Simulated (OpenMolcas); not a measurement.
**A workflow on C2H4AlFO (SMILES C=C[O][AlH][F])**

We compute a series of 8 runs (UHF/def2-SVP, CASSCF(4,4)/def2-SVP, CASPT2(4,4)/def2-SVP, CASPT2[IPEA 0](4,4)/def2-SVP, SC-NEVPT2(4,4)/def2-SVP, PC-NEVPT2(4,4)/def2-SVP, MC-PDFT[tPBE](4,4)/def2-SVP, MC-PDFT[ftPBE](4,4)/def2-SVP) of C2H4AlFO. 

Program for the calculation: OpenMolcas 26.06.

### 1 The structure to begin with

C2H4AlFO: 9 atoms, total charge 0, spin state singlet. SMILES: `C=C[O][AlH][F]`. The C1–H6 distance was set to 1.624 Å, away from the relaxed value. At this shape a bond of the SMILES string is far longer than usual.

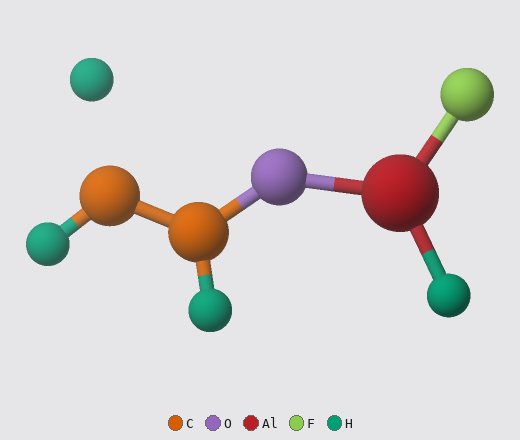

Viewed from a chosen angle; carbon orange, oxygen purple, aluminium red, fluorine green, hydrogen teal.

### 2 The energy at UHF/def2-SVP (run 1)

The input, mol.xyz:

```xyz
9

C     -1.694140    -0.572784     0.623836
C     -0.860140    -0.525584    -0.404564
O      0.358160     0.043816    -0.340464
Al     1.668660     0.306616    -1.364864
F      2.955460     1.088916    -0.715064
H     -1.297700     0.065300     2.064100
H     -2.659840    -1.044884     0.508436
H     -1.131140    -0.955784    -1.368864
H      1.692160    -0.153484    -2.860364
```

The input, step1.inp:

```
* C2H4AlFO Hartree-Fock
>>> EXPORT MOLCAS_PRINT=2

&gateway
 baslib
 $CurrDir
 coord
 mol.xyz
 basis
 def2-SVP
 group
 NoSym

&seward

&scf
 uhf
 scramble
 0.25
 prorbitals
 1 2
```

The basis set def2-SVP is read from a file made from the Basis Set Exchange's data (not shown).

Launch:

```console
$ export MOLCAS_MEM=1860
$ pymolcas step1.inp > step1.log
```

Standard output:

```text
--- Start Module: gateway ---
[...]
--- Stop Module: gateway /rc=_RC_ALL_IS_WELL_ ---
--- Start Module: seward ---
[...]
      Basis functions           94
--- Stop Module: seward /rc=_RC_ALL_IS_WELL_ ---
[...]
--- Start Module: scf ---
[...]
       Convergence after  27 Iterations
[...]
::    Total SCF energy                               -494.0180849174
[...]
      Total spin, S                                     0.1020229915
[...]
      Total electronic charge=   46.000000
      Total            charge=   -0.000000
[...]
      Dipole Moment (debye):
      Origin of the operator (angstrom)=    0.8091    0.1597   -0.6099
                   X= -1.1114E+00               Y= -1.1307E+00               Z= -1.9658E+00           Total=  2.5255E+00
      Quadrupole Moment (debye*angstrom):
[...]
--- Stop Module: scf /rc=_RC_ALL_IS_WELL_ ---
[...]
```

It took 17 s on 1 thread of Intel Xeon Platinum 8259CL at 2.50GHz (Skylake/Cascade Lake), shared host; peak memory 0.52 GiB.

### 3 A single-point energy at CASSCF(4,4)/def2-SVP (run 2)

mol.xyz is that of step 2.

The input, step2.input:

```
>>> EXPORT MOLCAS_PRINT=2
&gateway
baslib = $CurrDir
coord = mol.xyz
basis = def2-SVP
group = NoSym
&seward
&rasscf
fileorb = $CurrDir/step1.UnaOrb
spin = 1
nactel = 4 0 0
inactive = 21
ras2 = 4
orblisting = Few
orbappear = Compact
```

The basis set def2-SVP is read from a file made from the Basis Set Exchange's data (not shown).

Launch:

```console
$ export MOLCAS_MEM=1860
$ pymolcas step2.input > step2.log
```

Standard output:

```text
--- Start Module: gateway ---
[...]
--- Stop Module: gateway /rc=_RC_ALL_IS_WELL_ ---
--- Start Module: seward ---
[...]
      Basis functions           94
--- Stop Module: seward /rc=_RC_ALL_IS_WELL_ ---
[...]
--- Start Module: rasscf ---
[...]
      Number of active orbitals                  4
[...]
      Spin quantum number                      0.0
[...]
      Active orbitals                            4
[...]
      Number of CSFs                            20
[...]
      Number of root(s) required                 1
[...]
      Convergence after 11 iterations
[...]
      printout of CI-coefficients larger than  0.05 for root  1
      energy=    -494.082563
      conf/sym  1111     Coeff  Weight
             1  2200  -0.95789 0.91756
             6  2020   0.19117 0.03654
            10  udud  -0.07486 0.00560
            14  0202   0.19567 0.03829
      Natural orbitals and occupation numbers for root  1
      sym 1:   1.913992   1.917521   0.082521   0.085967
      ************************************************************************************************************************
      *                                                    Final results                                                     *
[...]
::    RASSCF root number  1 Total energy:   -494.08256283
[...]
      Total electronic charge=   46.000000
      Total            charge=   -0.000000
[...]
      Dipole Moment (debye):
      Origin of the operator (angstrom)=    0.8091    0.1597   -0.6099
                   X= -1.2535E+00               Y= -1.1398E+00               Z= -1.7942E+00           Total=  2.4677E+00
      Quadrupole Moment (debye*angstrom):
[...]
--- Stop Module: rasscf /rc=_RC_ALL_IS_WELL_ ---
[...]
```

It took 12 s on 1 thread of Intel Xeon Platinum 8259CL at 2.50GHz (Skylake/Cascade Lake), shared host; peak memory 0.52 GiB.

### 4 The energy at CASPT2(4,4)/def2-SVP (run 3)

mol.xyz is that of step 3.

The input, step3.input:

```
* C2H4AlFO CASPT2

&GATEWAY
  BasLib = $CurrDir
  Coord = mol.xyz
  Basis = def2-SVP
  Group = NoSym

&SEWARD

&RASSCF
  FileOrb = $CurrDir/step2.RasOrb
  Spin = 1
  Nactel = 4 0 0
  Inactive = 21
  Ras2 = 4
  OrbListing = Few
  OrbAppear = Compact

&CASPT2
  IPEA = 0.25
  Imaginary = 0.1
  Frozen = 9
```

The basis set def2-SVP is read from a file made from the Basis Set Exchange's data (not shown).

Launch:

```console
$ export MOLCAS_MEM=1860
$ pymolcas step3.input > step3.log
```

Standard output:

```text
--- Start Module: gateway ---
[...]
--- Stop Module: gateway /rc=_RC_ALL_IS_WELL_ ---
[...]
      Basis functions           94
[...]
--- Start Module: rasscf ---
[...]
      Number of active orbitals                  4
[...]
      Spin quantum number                      0.0
[...]
      Active orbitals                            4
[...]
      Number of CSFs                            20
[...]
      Number of root(s) required                 1
[...]
      Convergence after  4 iterations
[...]
      printout of CI-coefficients larger than  0.05 for root  1
      energy=    -494.082563
      conf/sym  1111     Coeff  Weight
             1  2200  -0.95789 0.91756
             6  2020   0.19117 0.03654
            10  udud  -0.07486 0.00560
            14  0202   0.19567 0.03829
      Natural orbitals and occupation numbers for root  1
      sym 1:   1.913992   1.917522   0.082520   0.085967
      ************************************************************************************************************************
      *                                                    Final results                                                     *
[...]
::    RASSCF root number  1 Total energy:   -494.08256283
[...]
      Total electronic charge=   46.000000
      Total            charge=   -0.000000
[...]
      Dipole Moment (debye):
      Origin of the operator (angstrom)=    0.8091    0.1597   -0.6099
                   X= -1.2535E+00               Y= -1.1398E+00               Z= -1.7942E+00           Total=  2.4677E+00
      Quadrupole Moment (debye*angstrom):
[...]
--- Stop Module: rasscf /rc=_RC_ALL_IS_WELL_ ---
[...]
--- Start Module: caspt2 ---
[...]
 ###    WARNING: User changed nr of frozen orbitals.                         ###
 ###############################################################################
[...]
      E2 (Variational):          -0.6452950498
      Total energy:            -494.7278578822
[...]
      Reference weight:           0.84590
[...]
::    CASPT2 Root  1     Total energy:   -494.72785788
[...]
--- Stop Module: caspt2 /rc=_RC_ALL_IS_WELL_ ---
[...]
```

Run time: 11 s. Hardware: 1 thread of Intel Xeon Platinum 8259CL at 2.50GHz (Skylake/Cascade Lake), shared host; peak memory 0.52 GiB.

Runs 4 to 7 aren't shown in full; the table further down has their settings and results.

### 5 The energy at MC-PDFT[ftPBE](4,4)/def2-SVP (run 8)

mol.xyz is that of step 4.

The input, step8.input:

```
>>> EXPORT MOLCAS_PRINT=2
&GATEWAY
BasLib=$CurrDir
Coord=mol.xyz
Basis=def2-SVP
Group=NoSym
&SEWARD
&RASSCF
FileOrb=$CurrDir/step2.RasOrb
Spin=1
Nactel=4 0 0
Inactive=21
Ras2=4
OrbListing=Few
OrbAppear=Compact
&MCPDFT
KSDFT=FT:PBE
```

The basis set def2-SVP is read from a file made from the Basis Set Exchange's data (not shown).

Launch:

```console
$ export MOLCAS_MEM=1860
$ pymolcas step8.input > step8.log
```

Standard output:

```text
--- Start Module: gateway ---
[...]
--- Stop Module: gateway /rc=_RC_ALL_IS_WELL_ ---
[...]
      Basis functions           94
[...]
--- Start Module: rasscf ---
[...]
      Number of active orbitals                  4
[...]
      Spin quantum number                      0.0
[...]
      Active orbitals                            4
[...]
      Number of CSFs                            20
[...]
      Number of root(s) required                 1
[...]
      Convergence after  4 iterations
[...]
      printout of CI-coefficients larger than  0.05 for root  1
      energy=    -494.082563
      conf/sym  1111     Coeff  Weight
             1  2200  -0.95789 0.91756
             6  2020   0.19117 0.03654
            10  udud  -0.07486 0.00560
            14  0202   0.19567 0.03829
      Natural orbitals and occupation numbers for root  1
      sym 1:   1.913992   1.917522   0.082520   0.085967
      ************************************************************************************************************************
      *                                                    Final results                                                     *
[...]
::    RASSCF root number  1 Total energy:   -494.08256283
[...]
      Total electronic charge=   46.000000
      Total            charge=   -0.000000
[...]
      Dipole Moment (debye):
      Origin of the operator (angstrom)=    0.8091    0.1597   -0.6099
                   X= -1.2535E+00               Y= -1.1398E+00               Z= -1.7942E+00           Total=  2.4677E+00
      Quadrupole Moment (debye*angstrom):
[...]
--- Stop Module: rasscf /rc=_RC_ALL_IS_WELL_ ---
[...]
--- Start Module: mcpdft ---
[...]
 ###    WARNING: Deprecation warning: KSDF should be replaced                ###
 ###    with FUNC keyword                                                    ###
 ###############################################################################
[...]
::    MCPDFT root number  1 Total energy:   -495.54830293
--- Stop Module: mcpdft /rc=_RC_ALL_IS_WELL_ ---
[...]
```

Wall time 11 s (1 thread of Intel Xeon Platinum 8259CL at 2.50GHz (Skylake/Cascade Lake), shared host); peak memory 0.52 GiB.

### 6 The series

| run | level | scramble | active rule | energy (Eh) | dipole moment (D) of the reference | wall time |
| --- | --- | --- | --- | --- | --- | --- |
| 1 | UHF/def2-SVP | 0.25 | – | -494.018085 | 2.53 | 17 s |
| 2 | CASSCF(4,4)/def2-SVP | – | uhf natural orbitals | -494.082563 | 2.47 | 12 s |
| 3 | CASPT2(4,4)/def2-SVP | – | uhf natural orbitals | -494.727858 | 2.47 | 11 s |
| 4 | CASPT2[IPEA 0](4,4)/def2-SVP | – | uhf natural orbitals | -494.729746 | 2.47 | 12 s |
| 5 | SC-NEVPT2(4,4)/def2-SVP | – | uhf natural orbitals | -494.725597 | 2.47 | 10 s |
| 6 | PC-NEVPT2(4,4)/def2-SVP | – | uhf natural orbitals | -494.725960 | 2.47 | 10 s |
| 7 | MC-PDFT[tPBE](4,4)/def2-SVP | – | uhf natural orbitals | -495.395026 | 2.47 | 11 s |
| 8 | MC-PDFT[ftPBE](4,4)/def2-SVP | – | uhf natural orbitals | -495.548303 | 2.47 | 11 s |

### 7 Outcome

```
                                                           quantity          value
                  run 8, MC-PDFT[ftPBE](4,4)/def2-SVP: total energy  -495.54830 Eh
run 8, MC-PDFT[ftPBE](4,4)/def2-SVP: dipole moment (CASSCF density)         2.47 D
```

**Reading.** Below the UHF energy at the same shape and in the same basis (def2-SVP): CASSCF(4,4) -64.5 mEh; CASPT2(4,4) -709.8 mEh; CASPT2[IPEA 0](4,4) -711.7 mEh; SC-NEVPT2(4,4) -707.5 mEh; PC-NEVPT2(4,4) -707.9 mEh. Active-space methods hold only the correlation inside their space unless a perturbation or CI step follows. Spin contamination of the reference: run 1 ⟨S²⟩ = 0.11. All runs together took 95 s, the longest 17 s.
